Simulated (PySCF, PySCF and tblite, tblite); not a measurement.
# C5H4OSe: a path driven as rotation about a bond, and NMR exchange

Aim: the barrier and rate of rotation about a bond in C5H4OSe (`O=Cc1cc[se]c1`), and what it does to NMR lines.

Computed with tblite 0.8.0 (tight binding) and PySCF 2.14.0 (DFT, with response routines of our own); each step states its level. Atoms count from 0 throughout.

### 1 The molecule as given

11 atoms, charge 0, multiplicity 1; geometry from: force field or distance geometry start.

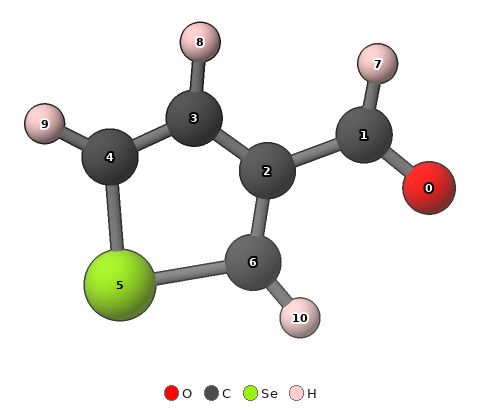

The starting geometry (oxygen red, carbon dark grey, selenium green, hydrogen pink), atoms numbered.

### 2 GFN2-xTB relaxation, start minimum

What the job is given:

```
{"job": {"xc": "GFN2-xTB", "basis": "xTB", "kind": "relax"}, "charge": 0, "multiplicity": 1}
O     -2.741300     0.115100    -0.126800
C     -1.748300    -0.587600     0.109900
C     -0.373500    -0.001600    -0.011400
C      0.740200    -0.688200     0.222400
C      1.930900    -0.070600     0.088600
Se     1.671300     1.734600    -0.471100
C     -0.245100     1.308600    -0.405300
H     -1.881800    -1.605400     0.424800
H      0.719800    -1.770300     0.552800
H      2.911600    -0.489900     0.243400
H     -0.978600     2.058100    -0.653200
```

Started as:

```bash
$ OMP_NUM_THREADS=1 python ens_run.py task.json out
```

The driver reads the study from task.json and runs its stages one after another.

The program printed:

```text
step      E/eV     max force
  0    -541.73992    5.439
  1    -542.05517    3.670
  2    -542.17785    1.704
  3    -542.22615    0.720
  4    -542.24578    0.400
  5    -542.26422    0.340
  6    -542.27153    0.299
  7    -542.27611    0.136
  8    -542.27733    0.088
  9    -542.27800    0.071
 10    -542.27834    0.052
 11    -542.27850    0.031
 12    -542.27860    0.029
 13    -542.27868    0.029
 14    -542.27875    0.026
 15    -542.27884    0.031
 16    -542.27894    0.033
 17    -542.27902    0.027
 18    -542.27908    0.022
 19    -542.27912    0.016
 20    -542.27916    0.019
 21    -542.27920    0.021
 22    -542.27924    0.016
 23    -542.27927    0.011
 24    -542.27928    0.009
 25    -542.27928    0.006
 26    -542.27929    0.006
 27    -542.27929    0.004
 28    -542.27929    0.001
```

The energy fell by 0.539 eV, and the atoms moved 0.06 Å (root mean square).

### 3 Relaxed scan, rotation

What the job is given:

```
{"job": {"xc": "GFN2-xTB", "basis": "xTB", "coordinate": [["t", [3, 2, 1, 0], 0.25], ["t", [3, 2, 1, 7], 0.25], ["t", [6, 2, 1, 0], 0.25], ["t", [6, 2, 1, 7], 0.25]], "kind": "drive"}, "charge": 0, "multiplicity": 1}
O     -2.794762     0.080530    -0.120542
C     -1.774297    -0.524314     0.096718
C     -0.425332     0.015507    -0.021186
C      0.750997    -0.743981     0.246467
C      1.908890    -0.063788     0.080311
Se     1.620615     1.693380    -0.457694
C     -0.172439     1.310316    -0.402425
H     -1.797179    -1.585374     0.416924
H      0.711005    -1.774920     0.555057
H      2.904691    -0.441732     0.226847
H     -0.926765     2.037048    -0.646442
```

The program printed:

```text
point  coordinate     E/eV
  0    -75.200     -542.26377
  1    -60.400     -542.21967
  2    -45.600     -542.15411
  3    -30.500     -542.08123
  4    -15.300     -542.02185
  5      0.000     -541.99551
  6     15.400     -542.01161
  7     30.600     -542.06405
  8     45.700     -542.13514
  9     60.600     -542.20290
 10     75.400     -542.25040
 11     90.100     -542.26721
```

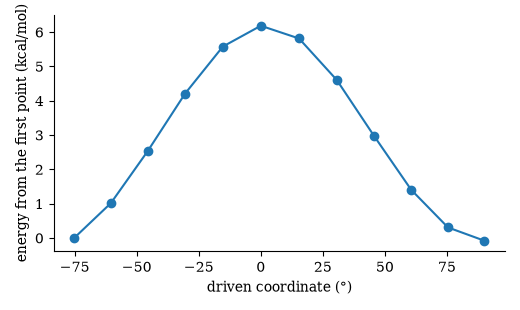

Energy along the scan.

### 4 Nudged elastic band, leg 1

Changed since step 3:

```diff
@@ -1,2 +1,2 @@
-{"job": {"xc": "GFN2-xTB", "basis": "xTB", "coordinate": [["t", [3, 2, 1, 0], 0.25], ["t", [3, 2, 1, 7], 0.25], ["t", [6, 2, 1, 0], 0.25], ["t", [6, 2, 1, 7], 0.25]], "kind": "drive"}, "charge": 0, "multiplicity": 1}
+{"job": {"xc": "GFN2-xTB", "basis": "xTB", "kind": "neb"}, "charge": 0, "multiplicity": 1}
 O     -2.794762     0.080530    -0.120542
```

The program printed:

```text
image   E - E0 / eV
  0       0.0000
  1       0.0618
  2       0.1995
  3       0.2841
  4       0.2136
  5       0.0743
  6       0.0120
```

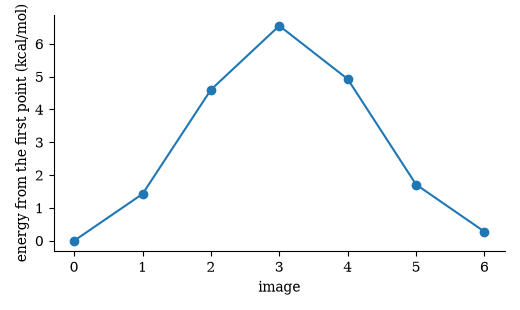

Energy along the band.

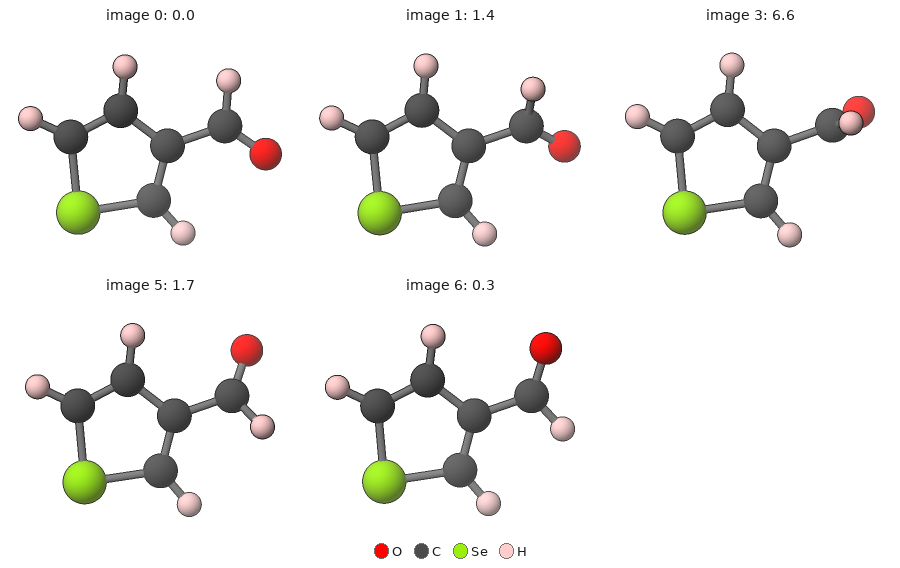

Images along the band, with energies in kcal/mol.

### 5 Saddle search, leg 1

What the job is given:

```
{"job": {"xc": "GFN2-xTB", "basis": "xTB", "kind": "saddle"}, "charge": 0, "multiplicity": 1}
O     -2.455450    -0.932250    -0.815302
C     -1.786598    -0.534180     0.093713
C     -0.418056     0.027706    -0.013408
C      0.748689    -0.779447     0.078179
C      1.912500    -0.088403    -0.015109
Se     1.642617     1.728053    -0.233184
C     -0.170705     1.355059    -0.180746
H     -2.170415    -0.554987     1.136228
H      0.704134    -1.847510     0.205019
H      2.902475    -0.503774     0.027992
H     -0.909192     2.129731    -0.283380
```

The program printed:

```text
step      E/eV     max force
  0    -541.99520   0.0498
  1    -541.99589   0.0457
  2    -541.99591   0.0051
  3    -541.99591   0.0000
lowest wavenumbers (cm-1): -153.3 131.3 201.7 327.5 372.3 459.2
```

Point group C1; 1 imaginary mode, 153i cm⁻¹, carried by O0, H7, C1. Steps downhill from it reached both ends.

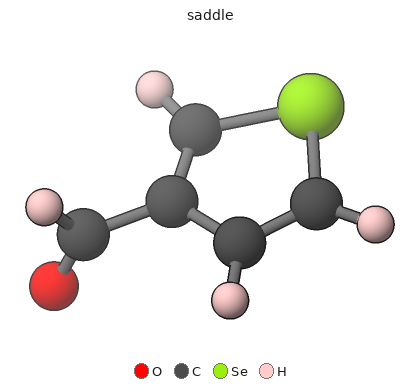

The saddle point.

### 6 Shieldings, start: PBE/pcSseg-1 in cyclohexane

What the job is given:

```
{"job": {"kind": "nmr", "xc": "PBE", "basis": "pcSseg-1", "solvent": "cyclohexane", "pop": false}, "charge": 0, "multiplicity": 1}
O     -2.794762     0.080530    -0.120542
C     -1.774297    -0.524314     0.096718
C     -0.425332     0.015507    -0.021186
C      0.750997    -0.743981     0.246467
C      1.908890    -0.063788     0.080311
Se     1.620615     1.693380    -0.457694
C     -0.172439     1.310316    -0.402425
H     -1.797179    -1.585374     0.416924
H      0.711005    -1.774920     0.555057
H      2.904691    -0.441732     0.226847
H     -0.926765     2.037048    -0.646442
```

The program printed:

```text
coarse grid: 48304 points
cycle   1  E = -2668.5449938467  dE =  2.032e-01  |g| = 1.248e+00  |ddm| = 3.664e+00
cycle   2  E = -2665.4899624707  dE =  3.055e+00  |g| = 2.949e+00  |ddm| = 6.577e+00
cycle   3  E = -2668.2346879361  dE = -2.745e+00  |g| = 1.337e+00  |ddm| = 6.692e+00
cycle   4  E = -2668.6865830650  dE = -4.519e-01  |g| = 4.694e-01  |ddm| = 1.154e+00
cycle   5  E = -2668.7053052565  dE = -1.872e-02  |g| = 3.626e-01  |ddm| = 5.064e-01
cycle   6  E = -2668.7383813568  dE = -3.308e-02  |g| = 1.287e-01  |ddm| = 3.580e-01
cycle   7  E = -2668.7406182710  dE = -2.237e-03  |g| = 7.246e-02  |ddm| = 1.880e-01
cycle   8  E = -2668.7421681253  dE = -1.550e-03  |g| = 2.142e-02  |ddm| = 9.488e-02
cycle   9  E = -2668.7422519454  dE = -8.382e-05  |g| = 1.158e-02  |ddm| = 2.406e-02
cycle  10  E = -2668.7422825938  dE = -3.065e-05  |g| = 4.031e-03  |ddm| = 1.286e-02
cycle  11  E = -2668.7422873197  dE = -4.726e-06  |g| = 1.042e-03  |ddm| = 5.521e-03
final grid: 101816 points
cycle  12  E = -2668.7423163076  dE =  1.215e-06  |g| = 2.433e-03  |ddm| = 3.643e-03
cycle  13  E = -2668.7423057723  dE =  1.054e-05  |g| = 6.877e-03  |ddm| = 8.973e-03
cycle  14  E = -2668.7423176594  dE = -1.189e-05  |g| = 7.188e-04  |ddm| = 6.930e-03
cycle  15  E = -2668.7423177746  dE = -1.152e-07  |g| = 7.991e-05  |ddm| = 8.093e-04
cycle  16  E = -2668.7423177760  dE = -1.383e-09  |g| = 3.471e-05  |ddm| = 1.065e-04
cycle  17  E = -2668.7423177762  dE = -2.810e-10  |g| = 4.361e-06  |ddm| = 3.084e-05
converged SCF energy = -2668.7423177762

GIAO shielding tensors (ppm)
atom      isotropic    diamagn.    paramagn.     s11        s22        s33       span
  0 O     -289.556     398.599    -688.156   -868.828   -359.855    360.015   1228.843
  1 C       -2.142     242.385    -244.527    -81.507     -9.268     84.350    165.857
  2 C       34.454     260.642    -226.188    -34.921     23.519    114.764    149.685
  3 C       47.052     249.238    -202.187    -32.068     28.942    144.281    176.349
  4 C       42.247     255.511    -213.264    -44.233     38.012    132.962    177.195
  5 Se    1057.200    2996.836   -1939.635    749.488   1147.016   1275.097    525.609
  6 C       34.902     251.590    -216.688    -63.832     22.946    145.591    209.423
  7 H       21.278      27.729      -6.452     17.696     21.801     24.337      6.641
  8 H       23.990      31.502      -7.512     21.751     23.332     26.888      5.136
  9 H       23.892      30.307      -6.415     20.938     22.850     27.887      6.949
 10 H       22.875      31.643      -8.768     19.801     21.063     27.760      7.959
```

It took 17 s on 1 thread of Intel Xeon at 2.80GHz, shared host; peak memory 0.69 GiB.

In short: HOMO -5.84 eV, LUMO -2.69 eV; dipole 3.77 D.

(Part 1 of 2 ends here.)
